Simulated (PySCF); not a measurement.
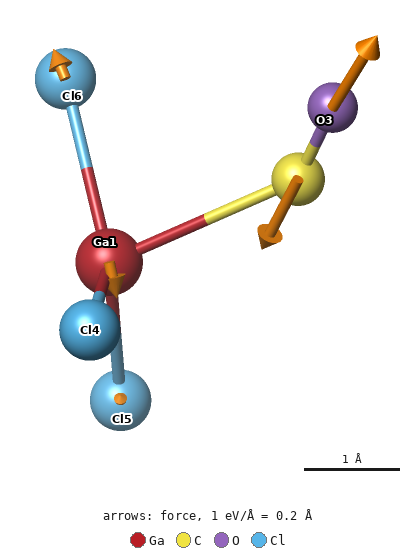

Starting geometry of GaCOCl₃ with the computed forces as orange arrows. The picture is a ball-and-stick view, seen from a free direction.

The start comes from GFN2-xTB. Its atoms were then displaced at random by about 0.03 Å.

The calculation used PBE0-D3(BJ)/def2-SVP geometry optimisation, gas phase in PySCF. 

> What follows when this structure is relaxed?

It isn't relaxed: the largest force vector, on the O atom, is 5.66 eV/Å. The final displacements have little in common with the starting forces (cosine between the two patterns −0.09). After 9 geometry steps the energy has fallen by 9.45 kcal/mol. The O atom moves most after the best rigid fit: 0.69 Å. Largest moves by element: O 0.69 Å, Cl 0.56 Å, Ga 0.14 Å, C 0.10 Å. Among the contacts that change: Cl–Ga 2.064 → 2.141 Å, C–O 1.087 → 1.121 Å, Cl–Ga 2.165 → 2.141 Å. Among the angles between lasting bonds that change: Ga–C–O 137.8° → 178.9°, C–Ga–Cl 114.7° → 97.4°, C–Ga–Cl 85.0° → 96.2°.

The PBE0-D3(BJ)/def2-SVP geometry optimisation behind this (6 atoms in its input) took 90 s of wall time on one thread of Intel Xeon Platinum 8259CL, with a peak memory of 0.53 GiB. The host was shared with other jobs.
